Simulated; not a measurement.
# HRh3: a trial structure relaxed, part 2 of 2

Aim: relax a trial structure of HRh3 and see where it ends.

DFT PBE, scalar-relativistic, plane waves, PAW.

## 5. Full relaxation

The end of the coarse run is made exact in the group found at a tolerance of 0.06 Å and reduced to its primitive cell.

The input, input.yaml:

```yaml
crystal:
  lattice:
    - [-2.4324802718, 2.4324802718, 2.4324802718]
    - [2.4324802718, -2.4324802718, 2.4324802718]
    - [2.4324802718, 2.4324802718, -2.4324802718]
  atoms:
    - { symbol: H, position: [0.0, 0.0, 0.0] }
    - { symbol: Rh, position: [0.0, 0.5, 0.5], spin: 0.9 }
    - { symbol: Rh, position: [0.5, 0.0, 0.5], spin: 0.9 }
    - { symbol: Rh, position: [0.5, 0.5, 0.0], spin: 0.9 }
basis:
  ecutwfc: 420
kpoints:
  mp_grid: { grid: [14, 14, 14] }
hamiltonian:
  xc: pbe
scf:
  occupations: { method: gaussian, width: 0.1 }
output:
  forces: true
  stress: true
  eigenvalues: true
  populations: true
  write_density: true
  write_potential: true
  elf: true
  volumetric_format: npy
magnetization:
  spin_polarized: true
relax:
  adjacent_minimum: "off"
  f_tol: 0.01
  max_steps: 80
  cell: { stress_tol: 0.05 }
```

Launch:

```
> dft run input.yaml --threads 1 --pin off --max-ram 2560MiB --backend cpu --events-out ev --progress --plain --runs-dir out
```

Log:

```text
Warning: RAYON_NUM_THREADS=1 ignored (pool sized by the plan → 1); use --threads N
[... 9 set-up lines as earlier in the session ...]
Crystal: 4 atoms, lattice volume = 57.572 Å³
Basis set: ecut = 420 eV, 1157 PW (Γ), exchange–correlation on 60×60×60 points (8 copies of the dense FFT grid, shifted against one another)
Bands: 33, of which v1, the nominal top of the filled ones, is band 26 counted from 1 (25 counted from 0)
[... 1 set-up line as earlier in the session ...]
Space group: Im-3m (ITA 229), of the structure as read, at distance tolerance 3.9e-5 Å
Magnetic group: BNS 229.140 (UNI 1642), of the structure as read, at distance tolerance 3.9e-5 Å
k-points: 104 of 2744
[... 5 set-up lines as earlier in the session ...]
Initial density: superposition of atomic densities (chi_scale 0.1, normalization cell)
Starting moments: Σ|m| = 2.7 μB on 3 of 4 sites
[... 2 set-up lines as earlier in the session ...]
SCF iter   1: F=—  HF=-19220.775560 eV  |F-HF|=—  |Δ(HF+E_count)|=         —  Δρ=3.71e-2 (↑3.35e-2 ↓3.71e-2)  dr2=2.55e0  dr2_m=7.69e-2  M=2.357 μB ∫|m|=2.376 μB  β_m=0.30  ethr=3.10e-3  ⟨swp⟩=5.6  Hψ=23268  notcnv=0
Mixer restart at iter 1: flushing history
preconditioner: auto → Kerker (q_TF=auto, 2.682 Å⁻¹)  [metal: Δε(μ)=0.007 eV  Ē_g=6.437 eV  σ=0.100 eV  W_gap=0.04  n_scr=18 (ndim 8)  ℏωp=25.9 eV  f_vac=0.000  D(μ)=5.73/eV (n_scr^D=78)]
spin=Collinear: Kerker preconditioning applied to the charge; magnetization (m = ρ↑ − ρ↓) channel mixes plain (no charge-response kernel on spin).
SCF iter   2: F=—  HF=-19219.959844 eV  |F-HF|=—  |Δ(HF+E_count)|=   8.16e-1  Δρ=2.40e-2 (↑2.05e-2 ↓2.40e-2)  dr2=9.00e-1  dr2_m=4.73e-2  M=2.334 μB ∫|m|=2.358 μB  β_m=0.51  ethr=3.10e-3  ⟨swp⟩=2.0  Hψ=9563  notcnv=0  defer=272
SCF iter   3: F=—  HF=-19219.636893 eV  |F-HF|=—  |Δ(HF+E_count)|=   3.23e-1  Δρ=6.64e-3 (↑6.64e-3 ↓6.29e-3)  dr2=2.30e-2  dr2_m=7.25e-3  M=2.262 μB ∫|m|=2.304 μB  β_m=0.75  ethr=1.73e-3  ⟨swp⟩=2.0  Hψ=10648  notcnv=0  defer=287
SCF iter   4: F=—  HF=-19219.669786 eV  |F-HF|=—  |Δ(HF+E_count)|=         —  Δρ=2.66e-3 (↑2.66e-3 ↓2.00e-3)  dr2=9.81e-4  dr2_m=2.56e-3  M=2.112 μB ∫|m|=2.164 μB  β_m=0.75  ethr=4.41e-5  ⟨swp⟩=2.5  Hψ=14782  notcnv=0  defer=279
Mixer restart at iter 4: flushing history
SCF iter   5: F=—  HF=-19219.669315 eV  |F-HF|=—  |Δ(HF+E_count)|=   4.70e-4  Δρ=1.14e-3 (↑8.62e-4 ↓1.14e-3)  dr2=2.17e-4  dr2_m=4.77e-4  M=2.091 μB ∫|m|=2.142 μB  β_m=0.88  ethr=1.89e-6  ⟨swp⟩=2.6  Hψ=12180  notcnv=0  defer=279
SCF iter   6: F=—  HF=-19219.669459 eV  |F-HF|=—  |Δ(HF+E_count)|=   1.43e-4  Δρ=4.11e-4 (↑4.11e-4 ↓2.67e-4)  dr2=2.85e-5  dr2_m=5.30e-5  M=2.070 μB ∫|m|=2.120 μB  β_m=0.90  ethr=4.18e-7  ⟨swp⟩=2.0  Hψ=10540  notcnv=0  defer=279
SCF iter   7: F=—  HF=-19219.669435 eV  |F-HF|=—  |Δ(HF+E_count)|=   2.34e-5  Δρ=8.47e-5 (↑8.47e-5 ↓5.29e-5)  dr2=1.75e-6  dr2_m=1.83e-6  M=2.063 μB ∫|m|=2.112 μB  β_m=0.95  ethr=5.48e-8  ⟨swp⟩=2.0  Hψ=11279  notcnv=0  defer=279
SCF iter   8: F=—  HF=-19219.669438 eV  |F-HF|=—  |Δ(HF+E_count)|=   3.02e-6  Δρ=1.70e-5 (↑1.70e-5 ↓8.17e-6)  dr2=1.37e-7  dr2_m=5.35e-8  M=2.061 μB ∫|m|=2.109 μB  β_m=0.97  ethr=3.37e-9  ⟨swp⟩=2.1  Hψ=11327  notcnv=0  defer=279
SCF iter   9: F=—  HF=-19219.669438 eV  |F-HF|=—  |Δ(HF+E_count)|=   5.55e-8  Δρ=2.98e-6 (↑1.23e-6 ↓2.98e-6)  dr2=2.90e-9  dr2_m=1.68e-9  M=2.061 μB ∫|m|=2.109 μB  β_m=0.99  ethr=2.64e-10  ⟨swp⟩=2.0  Hψ=9740  notcnv=0  defer=279
SCF iter  10: F=-19219.669438 eV  HF=-19219.669438 eV  |F-HF|=2.33e-10  |Δ(HF+E_count)|=   1.06e-9  Δρ=6.56e-7 (↑5.52e-7 ↓6.56e-7)  dr2=4.89e-10  dr2_m=2.17e-11  M=2.061 μB ∫|m|=2.109 μB  ethr=5.57e-12  ⟨swp⟩=8.1  Hψ=38329  notcnv=0
SCF 1 converged in 10 iterations: F = -19219.669438 eV  dr2 = 4.89e-10
relax step   1: F+E_penalty+E_count = -19219.66943825 eV  Δ(F+E_penalty+E_count) = +0.000e0 eV  max|allowed force component| = 1.704e-28 eV/Å  Δτ_max = 0.0000 Å  P = +1.193 GPa  Ω = 57.572 Å³  (10 SCF iters, dr2 threshold 1.00e-7 eV, accepted)
Crystal: 4 atoms, lattice volume = 58.224 Å³
[... 1 set-up line as earlier in the session ...]
Starting moments: Σ|m| = 2.7 μB on 3 of 4 sites; this step starts from the density that it was given
[... 1 set-up line as earlier in the session ...]
iter 1 solved again at ethr=1.67e-6 eV; its pass at ethr=3.10e-3 eV (dr2=8.69e-4 eV) is discarded
SCF iter   1: F=—  HF=-19219.670706 eV  |F-HF|=—  |Δ(HF+E_count)|=         —  Δρ=1.61e-3 (↑1.61e-3 ↓7.48e-4)  dr2=8.76e-4  dr2_m=6.66e-4  M=2.110 μB ∫|m|=2.161 μB  β_m=0.65  ethr=1.67e-6  ⟨swp⟩=1.6  Hψ=30214  notcnv=0
preconditioner: auto → Kerker (q_TF=auto, 1.873 Å⁻¹)  [metal: Δε(μ)=0.011 eV  Ē_g=6.398 eV  σ=0.100 eV  W_gap=0.06  n_scr=12 (ndim 8)  ℏωp=25.8 eV  f_vac=0.000  D(μ)=5.49/eV (n_scr^D=78)]
spin=Collinear: Kerker preconditioning applied to the charge; magnetization (m = ρ↑ − ρ↓) channel mixes plain (no charge-response kernel on spin).
SCF iter   2: F=—  HF=-19219.670278 eV  |F-HF|=—  |Δ(HF+E_count)|=   4.28e-4  Δρ=6.21e-4 (↑4.21e-4 ↓6.21e-4)  dr2=5.16e-5  dr2_m=1.25e-4  M=2.115 μB ∫|m|=2.166 μB  β_m=0.55  ethr=1.67e-6  ⟨swp⟩=2.0  Hψ=9562  notcnv=0
SCF iter   3: F=—  HF=-19219.670410 eV  |F-HF|=—  |Δ(HF+E_count)|=   1.32e-4  Δρ=3.63e-4 (↑2.75e-4 ↓3.63e-4)  dr2=7.96e-6  dr2_m=5.22e-5  M=2.119 μB ∫|m|=2.171 μB  β_m=0.78  ethr=9.92e-8  ⟨swp⟩=2.2  Hψ=11380  notcnv=0
SCF iter   4: F=—  HF=-19219.670567 eV  |F-HF|=—  |Δ(HF+E_count)|=   1.57e-4  Δρ=9.39e-5 (↑3.94e-5 ↓9.39e-5)  dr2=9.01e-6  dr2_m=1.15e-6  M=2.126 μB ∫|m|=2.178 μB  β_m=0.89  ethr=1.53e-8  ⟨swp⟩=2.0  Hψ=11994  notcnv=0
SCF iter   5: F=—  HF=-19219.670586 eV  |F-HF|=—  |Δ(HF+E_count)|=   1.89e-5  Δρ=1.63e-5 (↑1.63e-5 ↓1.49e-5)  dr2=1.65e-7  dr2_m=6.92e-8  M=2.129 μB ∫|m|=2.181 μB  β_m=0.94  ethr=1.53e-8  ⟨swp⟩=2.4  Hψ=11958  notcnv=0
SCF iter   6: F=-19219.670586 eV  HF=-19219.670586 eV  |F-HF|=1.19e-7  |Δ(HF+E_count)|=   9.69e-8  Δρ=7.74e-6 (↑7.74e-6 ↓7.67e-6)  dr2=1.52e-7  dr2_m=5.11e-10  M=2.130 μB ∫|m|=2.182 μB  ethr=3.17e-10  ⟨swp⟩=5.0  Hψ=39687  notcnv=0
SCF 2 converged in 6 iterations: F = -19219.670586 eV  dr2 = 1.52e-7
relax step   2: F+E_penalty+E_count = -19219.67058584 eV  Δ(F+E_penalty+E_count) = -1.148e-3 eV  max|allowed force component| = 2.875e-29 eV/Å  Δτ_max = 0.0000 Å  P = -0.388 GPa  Ω = 58.224 Å³  energy of the carried Pulay correction = -4.553e-4 eV  (6 SCF iters, dr2 threshold 4.00e-7 eV, accepted)
Crystal: 4 atoms, lattice volume = 58.063 Å³
iter 1 solved again at ethr=8.70e-8 eV; its pass at ethr=3.10e-3 eV (dr2=4.53e-5 eV) is discarded
SCF iter   1: F=—  HF=-19219.670903 eV  |F-HF|=—  |Δ(HF+E_count)|=         —  Δρ=3.97e-4 (↑3.97e-4 ↓1.87e-4)  dr2=5.15e-5  dr2_m=4.07e-5  M=2.117 μB ∫|m|=2.169 μB  β_m=0.65  ethr=8.70e-8  ⟨swp⟩=2.0  Hψ=29388  notcnv=0
preconditioner: auto → Kerker (q_TF=auto, 1.875 Å⁻¹)  [metal: Δε(μ)=0.000 eV  Ē_g=6.410 eV  σ=0.100 eV  W_gap=0.00  n_scr=12 (ndim 8)  ℏωp=25.8 eV  f_vac=0.000  D(μ)=5.46/eV (n_scr^D=78)]
spin=Collinear: Kerker preconditioning applied to the charge; magnetization (m = ρ↑ − ρ↓) channel mixes plain (no charge-response kernel on spin).
SCF iter   2: F=—  HF=-19219.670877 eV  |F-HF|=—  |Δ(HF+E_count)|=   2.53e-5  Δρ=1.53e-4 (↑1.01e-4 ↓1.53e-4)  dr2=3.34e-6  dr2_m=7.35e-6  M=2.116 μB ∫|m|=2.168 μB  β_m=0.55  ethr=8.70e-8  ⟨swp⟩=2.1  Hψ=9863  notcnv=0
SCF iter   3: F=—  HF=-19219.670886 eV  |F-HF|=—  |Δ(HF+E_count)|=   8.43e-6  Δρ=8.83e-5 (↑6.61e-5 ↓8.83e-5)  dr2=4.93e-7  dr2_m=3.06e-6  M=2.115 μB ∫|m|=2.167 μB  β_m=0.77  ethr=6.42e-9  ⟨swp⟩=2.0  Hψ=11443  notcnv=0
SCF iter   4: F=—  HF=-19219.670896 eV  |F-HF|=—  |Δ(HF+E_count)|=   1.01e-5  Δρ=2.41e-5 (↑9.83e-6 ↓2.41e-5)  dr2=6.07e-7  dr2_m=7.28e-8  M=2.113 μB ∫|m|=2.165 μB  β_m=0.89  ethr=9.49e-10  ⟨swp⟩=2.0  Hψ=11993  notcnv=0
SCF iter   5: F=—  HF=-19219.670897 eV  |F-HF|=—  |Δ(HF+E_count)|=   1.30e-6  Δρ=4.33e-6 (↑4.33e-6 ↓3.52e-6)  dr2=1.16e-8  dr2_m=3.47e-9  M=2.113 μB ∫|m|=2.164 μB  β_m=0.94  ethr=9.49e-10  ⟨swp⟩=2.0  Hψ=11076  notcnv=0
SCF iter   6: F=-19219.670897 eV  HF=-19219.670897 eV  |F-HF|=7.44e-9  |Δ(HF+E_count)|=   2.44e-9  Δρ=1.96e-6 (↑1.96e-6 ↓1.89e-6)  dr2=9.49e-9  dr2_m=3.59e-11  M=2.113 μB ∫|m|=2.164 μB  ethr=2.22e-11  ⟨swp⟩=4.2  Hψ=34021  notcnv=0
SCF 3 converged in 6 iterations: F = -19219.670897 eV  dr2 = 9.49e-9
relax step   3: F+E_penalty+E_count = -19219.67089711 eV  Δ(F+E_penalty+E_count) = -3.113e-4 eV  max|allowed force component| = 3.178e-29 eV/Å  Δτ_max = 0.0000 Å  P = -0.007 GPa  Ω = 58.063 Å³  energy of the carried Pulay correction = -3.432e-4 eV  (6 SCF iters, dr2 threshold 3.75e-7 eV, accepted)
[... 1 set-up line as earlier in the session ...]
iter 1 solved again at ethr=1.36e-7 eV; its pass at ethr=3.10e-3 eV (dr2=7.07e-5 eV) is discarded
SCF iter   1: F=—  HF=-19219.671239 eV  |F-HF|=—  |Δ(HF+E_count)|=         —  Δρ=1.43e-5 (↑1.43e-5 ↓1.35e-5)  dr2=1.36e-7  dr2_m=1.33e-9  M=2.113 μB ∫|m|=2.164 μB  β_m=0.65  ethr=1.36e-7  ⟨swp⟩=3.0  Hψ=41258  notcnv=0
preconditioner: auto → Kerker (q_TF=auto, 1.874 Å⁻¹)  [metal: Δε(μ)=0.001 eV  Ē_g=6.412 eV  σ=0.100 eV  W_gap=0.00  n_scr=12 (ndim 8)  ℏωp=25.8 eV  f_vac=0.000  D(μ)=5.47/eV (n_scr^D=78)]
spin=Collinear: Kerker preconditioning applied to the charge; magnetization (m = ρ↑ − ρ↓) channel mixes plain (no charge-response kernel on spin).
SCF iter   2: F=—  HF=-19219.671238 eV  |F-HF|=—  |Δ(HF+E_count)|=   8.25e-7  Δρ=5.04e-6 (↑5.04e-6 ↓4.25e-6)  dr2=1.73e-8  dr2_m=6.91e-10  M=2.113 μB ∫|m|=2.164 μB  β_m=0.44  ethr=2.61e-10  ⟨swp⟩=2.0  Hψ=12274  notcnv=0
SCF iter   3: F=—  HF=-19219.671238 eV  |F-HF|=—  |Δ(HF+E_count)|=   9.72e-9  Δρ=3.19e-6 (↑3.19e-6 ↓2.90e-6)  dr2=4.05e-9  dr2_m=2.84e-10  M=2.113 μB ∫|m|=2.164 μB  β_m=0.72  ethr=3.32e-11  ⟨swp⟩=2.3  Hψ=9860  notcnv=0
SCF iter   4: F=—  HF=-19219.671238 eV  |F-HF|=—  |Δ(HF+E_count)|=   1.52e-8  Δρ=5.64e-7 (↑5.47e-7 ↓5.64e-7)  dr2=5.65e-10  dr2_m=3.47e-11  M=2.113 μB ∫|m|=2.164 μB  β_m=0.86  ethr=7.79e-12  ⟨swp⟩=2.0  Hψ=11008  notcnv=0
SCF iter   5: F=—  HF=-19219.671238 eV  |F-HF|=—  |Δ(HF+E_count)|=  6.26e-10  Δρ=2.24e-7 (↑2.24e-7 ↓1.42e-7)  dr2=2.95e-11  dr2_m=3.28e-12  M=2.113 μB ∫|m|=2.164 μB  β_m=0.84  ethr=1.09e-12  ⟨swp⟩=2.1  Hψ=11126  notcnv=0
SCF iter   6: F=-19219.671238 eV  HF=-19219.671238 eV  |F-HF|=3.64e-12  |Δ(HF+E_count)|=  1.46e-11  Δρ=6.30e-8 (↑6.30e-8 ↓5.97e-8)  dr2=5.98e-12  dr2_m=2.55e-13  M=2.113 μB ∫|m|=2.164 μB  ethr=1.00e-12  ⟨swp⟩=3.2  Hψ=25577  notcnv=0
SCF 4 converged in 6 iterations: F = -19219.671238 eV  dr2 = 5.98e-12
relax step   4: F+E_penalty+E_count = -19219.67123819 eV  Δ(F+E_penalty+E_count) = -3.411e-4 eV  max|allowed force component| = 2.867e-29 eV/Å  Δτ_max = 0.0000 Å  P = -0.008 GPa  Ω = 58.063 Å³  stress off target by 8.43e-3 GPa  SCF on the basis re-selected at this cell (its energy is not comparable with the rows above)  (6 SCF iters)
basis re-selected at this cell: Δ(F+E_penalty+E_count) = -3.411e-4 eV, ΔP = -0.002 GPa vs the last step (what re-selecting the basis moved, of the pressure what is left beyond the Pulay correction that the steps carried, after the strain that the cell walked since its last selection, with what the two solves' SCF thresholds leave and, on support functions, any second-order correction that the steps lacked; it is no measure of the basis error at this ecutwfc). This SCF's stress stands 8.43e-3 GPa from its target on what of the cell is left free (relax.cell.stress_tol is 5.00e-2 GPa) and its largest allowed force component is 2.87e-29 eV/Å (relax.f_tol is 1.00e-2 eV/Å): within both
SCF converged after 6 iterations
Magnetization: 2.1127 μB (27.0563 up, 24.9437 down)
Absolute magnetization: 2.1640 μB (∫|ρ↑−ρ↓|, with the PAW one-centre terms)
Spin contamination: 0.0119 ħ² per cell (⟨S²⟩ above its minimum at these occupations)
Per-site moments (μB) at R_I (Å): [(-0.007544320646758575, 1.0062431481650387), (0.6573246195356204, 1.0062431481650387), (0.6573246195356204, 1.0062431481650387), (0.6573246195356206, 1.0062431481650387)]
Free energy (F): -19219.671238 eV
Harris-Foulkes:  -19219.671238 eV  (|F-HF|=3.64e-12)
Internal energy: -19219.643894 eV  (E = F + TS)
E sigma→0 (E₀):  -19219.657566 eV
Entropy (-TS):   -0.027344 eV (-6.836 meV/atom)
Fermi energy:    14.995214 eV
--- Per-component energies (eV) ---
  E_band       = -598.103198
  E_kinetic    = 1731.031828
  E_local      = -6439.475226  (includes V_loc(G=0)·N_el)
  E_nonlocal   = 1076.364840
  E_hartree    = 2347.467067
  E_xc         = -668.989873
  E_vxc        = -839.545074  (∫ρ·V_xc dr)
  E_paw        = -10766.109168  (= ΣΔE_a)
  E_vpaw       = -821.415477  (= ΣTr[D̂ρ^β])
  E_aug_tail   = 0.001928  (compensation charges beyond the density's cutoff)
  E_ewald      = -6499.935291
  E_smearing   = -0.027344  (= −TS)
  E_closure    = 0.000000  (closes the sum)
  Σ components = -19219.671238   (vs F -19219.671238, Δ=0.00e0)
--- Forces (eV/Å), atoms counted from 1 ---
  atom   1  H     -0.00000000     0.00000000     0.00000000
  atom   2  Rh     0.00000000    -0.00000000     0.00000000
  atom   3  Rh     0.00000000    -0.00000000     0.00000000
  atom   4  Rh     0.00000000    -0.00000000    -0.00000000
  max |Σ_I F_I| component: 1.13e-28 eV/Å
--- Stress (GPa, compression-positive) ---
       -0.008435       0.000000       0.000000
        0.000000      -0.008435      -0.000000
       -0.000000       0.000000      -0.008435
  P = ⅓ Tr σ = -0.0084 GPa (-0.084 kbar)
--- Band table (eV; the first three rows and the last of 208) ---
  k-point 0 ↑: bands = ["-63.7215", "-63.5340", "-63.5340", "-32.1302", "-32.1302", "-32.1302", "-31.3170", "-31.3170", "-31.3170", "-31.1424", "-31.1424", "-31.1424", "7.8271", "9.7178", "9.7178", "9.7178", "9.7787", "9.7787", "10.6674", "14.0655", "14.0655", "14.0655", "14.8221", "14.8221", "15.1681", "15.1681", "15.1681", "17.7594", "18.8137", "21.6883", "21.6883", "21.6883", "21.7468"]
  k-point 1 ↑: bands = ["-63.7194", "-63.5361", "-63.5341", "-32.1303", "-32.1189", "-32.1184", "-31.3192", "-31.3180", "-31.3159", "-31.1537", "-31.1531", "-31.1435", "7.8995", "9.7442", "9.7662", "9.7691", "9.8009", "9.8378", "10.6975", "14.0088", "14.0285", "14.0325", "14.7564", "14.7750", "15.0957", "15.1329", "15.1333", "17.5348", "18.5745", "21.3542", "21.7020", "21.7176", "21.8319"]
  k-point 2 ↑: bands = ["-63.7132", "-63.5422", "-63.5342", "-32.1307", "-32.0856", "-32.0838", "-31.3273", "-31.3230", "-31.3130", "-31.1856", "-31.1831", "-31.1465", "8.1112", "9.8210", "9.8603", "9.9095", "9.9179", "10.0135", "10.7947", "13.8381", "13.9186", "13.9200", "14.5940", "14.6351", "14.8878", "15.0417", "15.0470", "16.9862", "18.0324", "20.4493", "21.5814", "21.7957", "22.1816"]
  k-point 103 ↓: bands = ["-63.1187", "-63.1187", "-62.9347", "-31.5739", "-31.5739", "-31.5739", "-30.7726", "-30.7726", "-30.7726", "-30.5772", "-30.5772", "-30.5772", "9.6754", "10.0646", "10.4257", "10.4257", "11.2700", "11.2700", "11.2700", "14.1543", "14.1543", "14.1543", "15.5123", "15.5123", "15.7022", "15.7022", "15.7022", "15.9001", "15.9001", "15.9001", "17.7346", "21.1826", "21.1826"]
--- Relaxed structure (3 steps of the walk, 3 accepted, 1 SCFs on fresh bases) ---
  F+E_penalty+E_count = -19219.67123819 eV   max|allowed force component| = 2.867e-29 eV/Å   (the final SCF, on the basis selected at the relaxed cell)
  cell:  # Å, volume = 58.0627 Å³
    - [-2.439377328884942, 2.439377328884942, 2.439377328884942]
    - [2.439377328884942, -2.439377328884942, 2.439377328884942]
    - [2.439377328884942, 2.439377328884942, -2.439377328884942]
  atoms:
    - { symbol: H, position: [-1.6247485276082914e-34, 4.354655952154481e-34, 2.268049975072084e-34] }
    - { symbol: Rh, position: [-2.8336685725450133e-35, 0.5, 0.5] }
    - { symbol: Rh, position: [0.5, -1.0654341222743044e-37, 0.5] }
    - { symbol: Rh, position: [0.5, 0.5, 2.1719400797246412e-35] }
--- Löwdin populations: 4 sites ---
  site symbol       q [e]    m [muB]
     0      H      1.0785    -0.0135
     1     Rh     16.9030     0.7136
     2     Rh     16.9030     0.7136
     3     Rh     16.9030     0.7136
  spilling = 0.004087 (of n_electrons = 52.000000)
```

Wall time 55 s (1 thread of Intel Xeon Platinum 8488C (Sapphire Rapids), shared host); peak memory 0.58 GiB.

Relaxation path:

```
step  E - E(step 1) (eV/cell)  largest force component (eV/Å)  pressure (GPa)  volume (Å³)
   1                   0.0000                          0.0000            1.19        57.57
   2                  -0.0011                          0.0000           -0.39        58.22
   3                  -0.0015                          0.0000           -0.01        58.06
   4                  -0.0018                          0.0000           -0.01        58.06
```

Step 1 is the start. Step 4 repeats the geometry before it on a plane-wave basis chosen anew for that cell, so its energy need not be comparable with the rows above.

Lengths and angles in the start's conventional setting:

|  | before | after | change |
| --- | --- | --- | --- |
| a (Å) | 4.865 | 4.879 | +0.3 % |
| b (Å) | 4.865 | 4.879 | +0.3 % |
| c (Å) | 4.865 | 4.879 | +0.3 % |
| volume (Å³/atom) | 14.39 | 14.52 | +0.9 % |
| shortest distance (Å) | 2.432 | 2.439 | +0.3 % |
| space group (0.01 Å) | Im-3m | Im-3m | same |

Forces and stress were held to the start's 48 operations: a distortion of lower symmetry was not tested.

Per atom:

| atom | moment in the atom's sphere (μB) | Löwdin electrons |
| --- | --- | --- |
| H1 | -0.01 | 1.08 |
| Rh2 | 0.66 | 16.90 |
| Rh3 | 0.66 | 16.90 |
| Rh4 | 0.66 | 16.90 |

The Löwdin counts miss 0.21 of the 52 electrons, which the atomic orbitals do not span, so they are no charges.

The maps below are laid out on this run's own conventional cell (a, b, c = 4.879, 4.879, 4.879 Å).

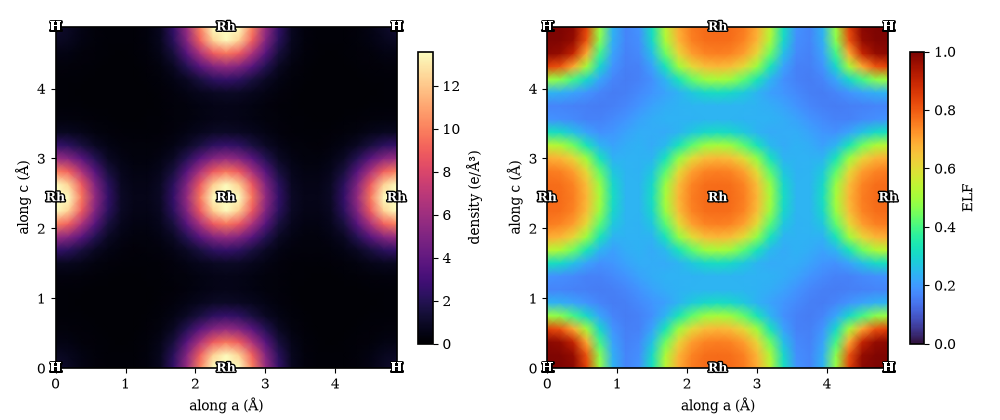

Density (left) and ELF (right) in a lattice plane of the grid's cell (edges 4.88 and 4.88 Å, at 0.000 of the third edge), which holds H and Rh. Only atoms in the plane are labelled; the density scale stops at 13.59 e/Å³. Both are smooth fields of the valence electrons: close to the nuclei they are not physical.

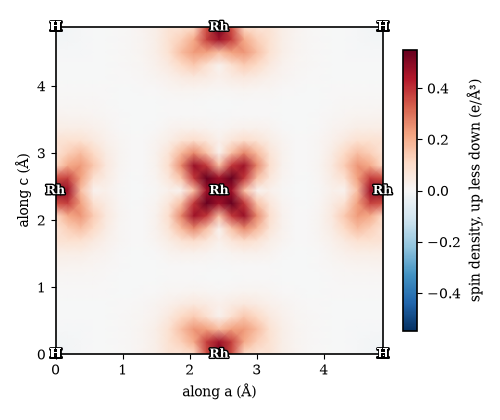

Spin density in a lattice plane of the grid's cell (edges 4.88 and 4.88 Å, at 0.000 of the third edge), which holds H and Rh.

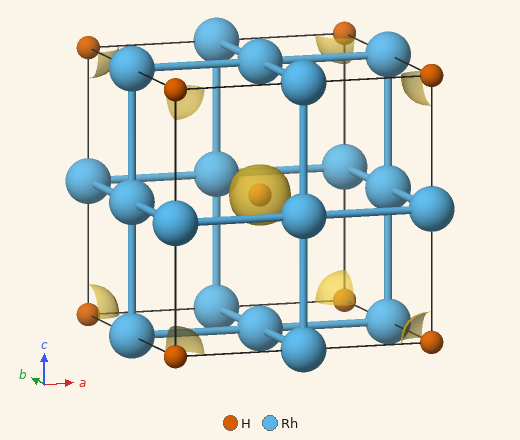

Surface of ELF = 0.85, drawn in one cell.

The highest ELF values outside the cores: 1.00 at H.

## 6. Results

The summary covers parts 1 to 2. Changes of volume or cell count from the first structure of part 1.

| quantity | value |
| --- | --- |
| symmetry at the end (tolerance 0.05 Å) | space group Im-3m (No. 229) |
| conventional cell | a = 4.879 Å, b = 4.879 Å, c = 4.879 Å, α = 90.00°, β = 90.00°, γ = 90.00° |
| volume | 14.52 Å³/atom |
| energy over the elements (uncorrected; H, N, O, F and Cl as molecules) | +1.22 eV/atom |
| gap on the mesh | none (metal) |
| total moment | 2.11 μB/cell |

**Reading.** The space group Im-3m (No. 229) is kept, and the volume per atom grows by 4.1 % from the first guess. The formation energy is positive, so the separate elements lie lower. No finished test with a distortion of lower symmetry is shown, so the end may be a saddle point. Other magnetic orders were not searched.
